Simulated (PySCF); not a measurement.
## NMR shielding calculation, with input and output: C4H3F4O (charge +1)

- system: C4H3F4O, charge +1
- method: GIAO B97-2/6-31G NMR shielding, non-relativistic, gas phase (PySCF 2.14.0)

The geometry comes from this level: GFN2-xTB. It belongs to a series of runs on one base structure; here: B97-2/6-31G; damp 0.2. Figures and captions count atoms from 1; the log counts them from 0 in places.

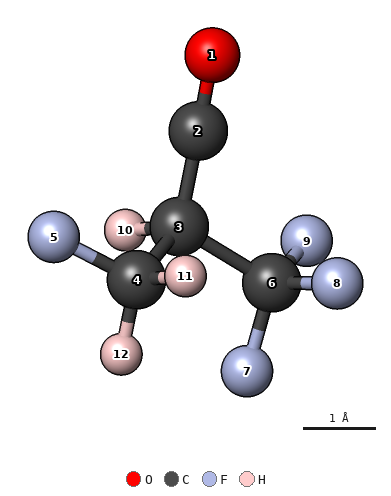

The input geometry (ball-and-stick view, seen at a tilt; atoms are numbered from 1 in the order of the input).

### Input file
```
{"job": {"kind": "nmr", "xc": "B97-2", "basis": "6-31G", "pop": true, "scf": {"damp": 0.2}}, "charge": 1, "multiplicity": 1}
O      0.283981     2.687352    -0.108165
C      0.196503     1.590309    -0.271284
C      0.031797     0.218023    -0.442389
C     -1.325306    -0.266581     0.223056
F     -2.339753     0.359785    -0.392074
C      1.243659    -0.625301     0.161393
F      1.023728    -1.898809    -0.072635
F      1.316529    -0.423283     1.463139
F      2.371726    -0.255446    -0.406198
H     -0.017697    -0.010054    -1.526079
H     -1.356783    -0.030196     1.293319
H     -1.427188    -1.346484     0.051890
```

The first line tells a small driver script what to run in PySCF; the rest is the geometry in Å.

Hardware: 1 CPU thread, shared host.

Run as:
```bash
OMP_NUM_THREADS=1 python <driver script> task.json out
```

### The program's output
```
final grid: 118576 points
cycle   1  E = -627.7272734979  dE =  2.325e+00  |g| = 1.275e+00  |ddm| = 3.561e+00
cycle   2  E = -626.5410545918  dE =  1.186e+00  |g| = 2.850e+00  |ddm| = 3.757e+00
cycle   3  E = -628.0413844437  dE = -1.500e+00  |g| = 4.872e-01  |ddm| = 2.475e+00
cycle   4  E = -628.0859148926  dE = -4.453e-02  |g| = 6.581e-02  |ddm| = 3.596e-01
cycle   5  E = -628.0865855600  dE = -6.707e-04  |g| = 2.590e-02  |ddm| = 6.206e-02
cycle   6  E = -628.0867375241  dE = -1.520e-04  |g| = 4.830e-03  |ddm| = 2.698e-02
cycle   7  E = -628.0867414732  dE = -3.949e-06  |g| = 1.668e-03  |ddm| = 4.185e-03
cycle   8  E = -628.0867419670  dE = -4.938e-07  |g| = 4.160e-04  |ddm| = 1.522e-03
cycle   9  E = -628.0867420029  dE = -3.588e-08  |g| = 5.171e-05  |ddm| = 4.067e-04
cycle  10  E = -628.0867420035  dE = -5.762e-10  |g| = 2.687e-05  |ddm| = 7.333e-05
converged SCF energy = -628.0867420035

GIAO shielding tensors (ppm)
atom      isotropic    diamagn.    paramagn.     s11        s22        s33       span
  0 O      -15.966     392.563    -408.528   -201.769   -175.989    329.861    531.631
  1 C       52.496     267.347    -214.851    -58.144    -50.288    265.920    324.063
  2 C      158.866     252.104     -93.239    133.191    160.076    183.330     50.139
  3 C      114.121     240.405    -126.284     77.823    103.206    161.334     83.511
  4 F      389.815     467.201     -77.386    326.899    351.780    490.764    163.864
  5 C       73.685     238.493    -164.808     62.511     78.331     80.213     17.702
  6 F      235.186     471.893    -236.707    185.321    206.612    313.625    128.304
  7 F      236.968     474.140    -237.173    176.738    213.844    320.322    143.583
  8 F      231.454     471.445    -239.991    173.011    203.985    317.367    144.356
  9 H       27.755      26.784       0.971     25.049     26.382     31.834      6.785
 10 H       26.641      26.583       0.057     22.244     28.455     29.224      6.981
 11 H       26.571      26.140       0.431     21.473     28.500     29.739      8.265
```

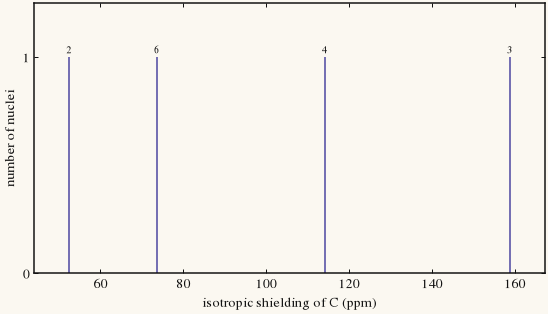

Isotropic shieldings of the carbon nuclei in this fixed geometry, labelled by atom number; shielding grows to the right, so chemical shift grows to the left. The least shielded is C2 (52.5 ppm), the most shielded C3 (158.9 ppm).

### Summary

| quantity | value |
| --- | --- |
| outcome | converged |
| total energy | −628.086742 hartree |
| HOMO | −15.20 eV |
| LUMO | −9.09 eV |
| isotropic shielding, O | −16.0 ppm |
| isotropic shielding, C | 52.5 to 158.9 ppm |
| isotropic shielding, F | 231.5 to 389.8 ppm |
| isotropic shielding, H | 26.6 to 27.8 ppm |
| wall time | 25 s |
| peak memory | 0.67 GiB |

### Notes

Settings chosen away from the usual ones: B97-2/6-31G; damp 0.2.
